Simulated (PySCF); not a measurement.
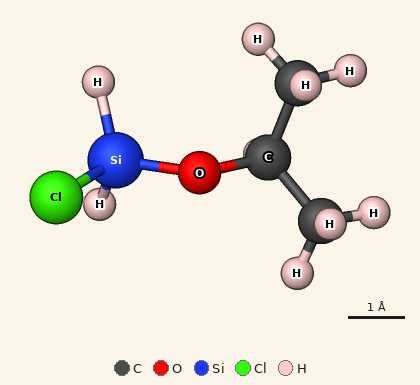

Fig. 1: The structure as given in the input (ball-and-stick view, seen on its broad side). Bond lengths as drawn: Cl–Si 1.99 Å, C–C 1.52 Å, C–H 1.09 to 1.10 Å, C–O 1.41 Å, H–Si 1.46 Å and O–Si 1.61 Å.

# Run report: C$_{3}$H$_{9}$ClOSi, excited-state calculation

System: C$_{3}$H$_{9}$ClOSi, SMILES CC(C)O[SiH2]Cl.
Method: TDDFT PBE0/def2-SVPD, vertical, gas phase, core orbitals frozen in the response (PySCF 2.14.0).

The geometry comes from this level: GFN2-xTB.

Input:
```
{"job": {"kind": "uv", "xc": "PBE0", "basis": "def2-SVPD", "nstates": 6, "ntriplets": 2}, "charge": 0, "multiplicity": 1}
C     -1.430532     0.875808    -1.004936
C     -0.479716    -0.163624    -0.422144
C     -0.977489    -0.699063     0.915860
O      0.777248     0.446007    -0.242642
Si     2.267775    -0.111149    -0.477672
Cl     3.396339     1.447275     0.048501
H     -2.401314     0.429613    -1.200959
H     -1.024883     1.267137    -1.934386
H     -1.548188     1.698525    -0.304487
H     -0.373332    -0.998510    -1.128427
H     -0.271452    -1.424518     1.313021
H     -1.072205     0.118552     1.626024
H     -1.945260    -1.176975     0.791475
H      2.497236    -0.444975    -1.881879
H      2.581359    -1.256112     0.375083
```

The first line tells a small driver script what to run in PySCF; the rest is the geometry in Å.

Run as:
```bash
OMP_NUM_THREADS=1 python <driver script> task.json out
```

Log:
```
coarse grid: 13176 points
cycle   1  E = -943.6625917205  dE =  5.582e-01  |g| = 6.806e-01  |ddm| = 5.965e+00
cycle   2  E = -943.5272158034  dE =  1.354e-01  |g| = 1.076e+00  |ddm| = 2.176e+00
cycle   3  E = -943.7553390583  dE = -2.281e-01  |g| = 1.207e-01  |ddm| = 1.369e+00
cycle   4  E = -943.7582858684  dE = -2.947e-03  |g| = 3.455e-02  |ddm| = 2.032e-01
cycle   5  E = -943.7585803799  dE = -2.945e-04  |g| = 4.638e-03  |ddm| = 5.914e-02
cycle   6  E = -943.7585857528  dE = -5.373e-06  |g| = 1.091e-03  |ddm| = 1.096e-02
final grid: 116856 points
cycle   7  E = -943.8730993639  dE = -2.583e-05  |g| = 9.882e-03  |ddm| = 1.115e-01
cycle   8  E = -943.8730809393  dE =  1.842e-05  |g| = 1.395e-02  |ddm| = 2.748e-02
cycle   9  E = -943.8731198998  dE = -3.896e-05  |g| = 1.386e-03  |ddm| = 1.568e-02
cycle  10  E = -943.8731203313  dE = -4.315e-07  |g| = 1.488e-04  |ddm| = 1.902e-03
cycle  11  E = -943.8731203361  dE = -4.731e-09  |g| = 5.151e-05  |ddm| = 3.505e-04
cycle  12  E = -943.8731203367  dE = -6.276e-10  |g| = 1.432e-05  |ddm| = 1.108e-04
```

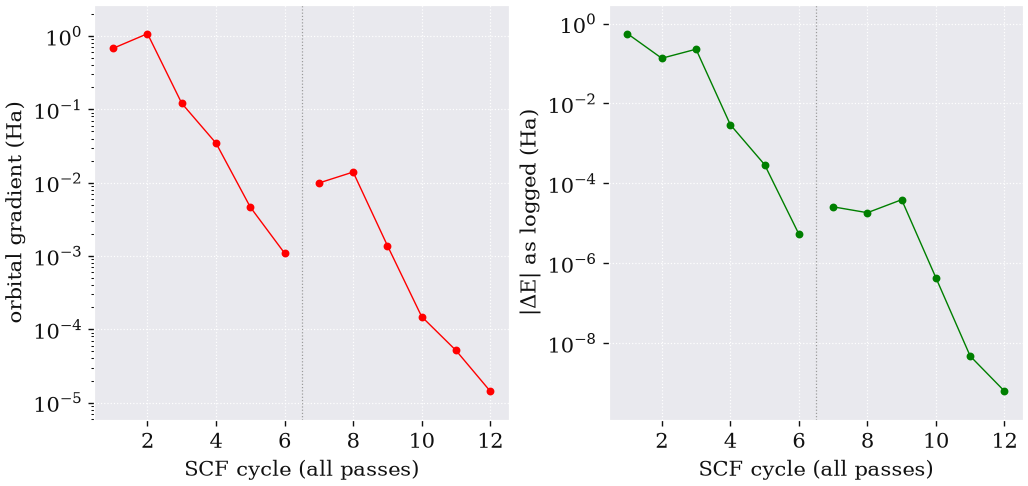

Fig. 2: Convergence of the self-consistent field: orbital gradient and size of the energy change against the SCF cycle. The dotted line marks the change from a coarse to the final integration grid. The first 6 cycles use a coarse grid, the final grid takes over at cycle 7, and the field converges after 12 cycles in all.

```
converged SCF energy = -943.8731203367

Static polarisability (au): isotropic 79.013, principal 71.959 75.062 90.017

Singlet excitations
state   eV       nm        f      main configurations
  1   6.9973    177.2   0.00108   H->L 0.97
  2   7.6293    162.5   0.00101   H->L+1 0.83, H->L+2 0.09
  3   7.7360    160.3   0.03060   H-1->L 0.96
  4   7.8685    157.6   0.01404   H-2->L 0.87
  5   8.0200    154.6   0.01778   H->L+2 0.80, H->L+1 0.12
  6   8.2752    149.8   0.01802   H-3->L 0.81, H-1->L+1 0.09

Triplet excitations (Tamm-Dancoff, eV): 6.7165 7.3628
```

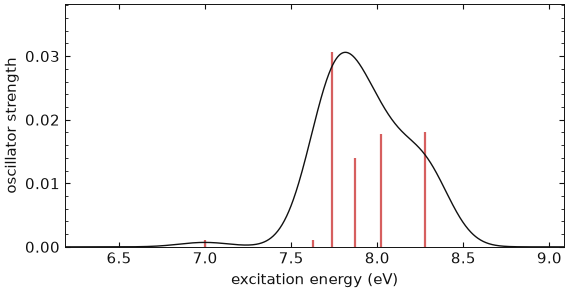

Fig. 3: Computed excitations as sticks (degenerate states added up, dark ones marked on the axis), with a Gaussian envelope of 0.35 eV full width at half maximum, scaled to the tallest. Of the 6 states the lowest lies at 7.00 eV (f = 0.001); the strongest line is at 7.74 eV, or 160 nm (f = 0.031).

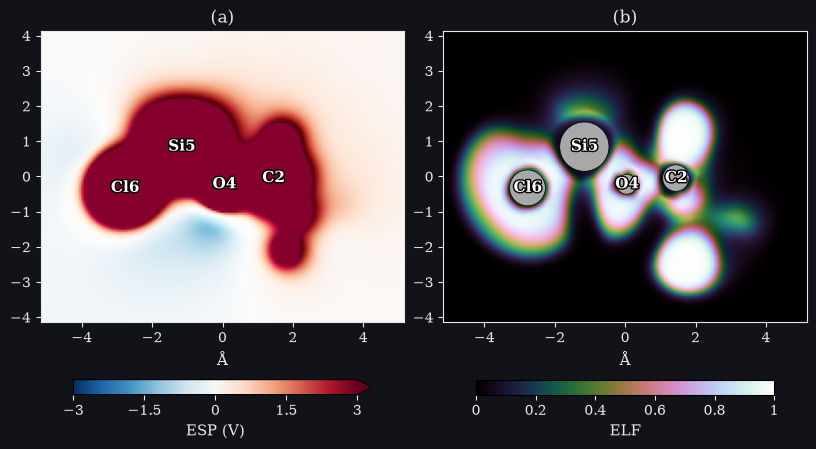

Fig. 4: (a) electrostatic potential; (b) ELF on the plane of atoms C2, O4 and Si5. Grey discs, where drawn, cover atomic cores. The section cuts through C, O, Si and Cl sites. Si–O (1.61 Å): the ELF peaks at about 0.90 between the atoms (a polar covalent bond).

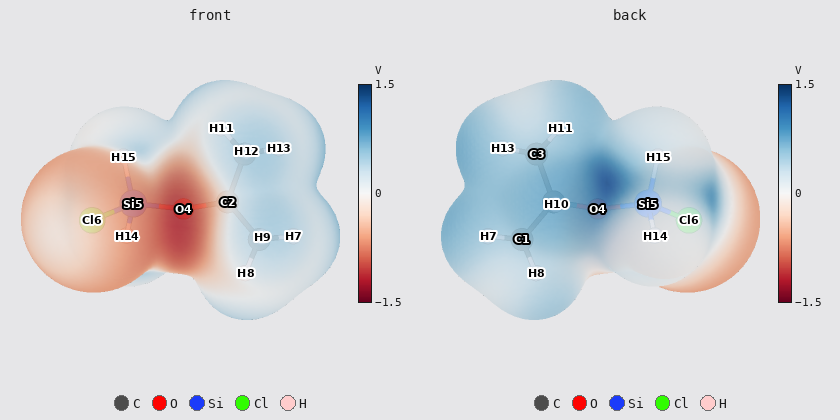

Fig. 5: The molecular electrostatic potential painted on the density surface at 0.001 e/bohr³, seen face on and from behind; the colour scale runs from red (negative) to blue (positive). Its dipole moment is 2.50 D.

Summary:

- outcome: converged
- total energy: −943.873120 hartree
- HOMO: −8.27 eV
- LUMO: 0.11 eV
- dipole moment: 2.50 D
- mean polarisability: 79.01 a.u.
- lowest singlet excitation: 7.00 eV
- hardware: 1 CPU thread, shared host
- wall time: 52 s
- peak memory: 0.86 GiB
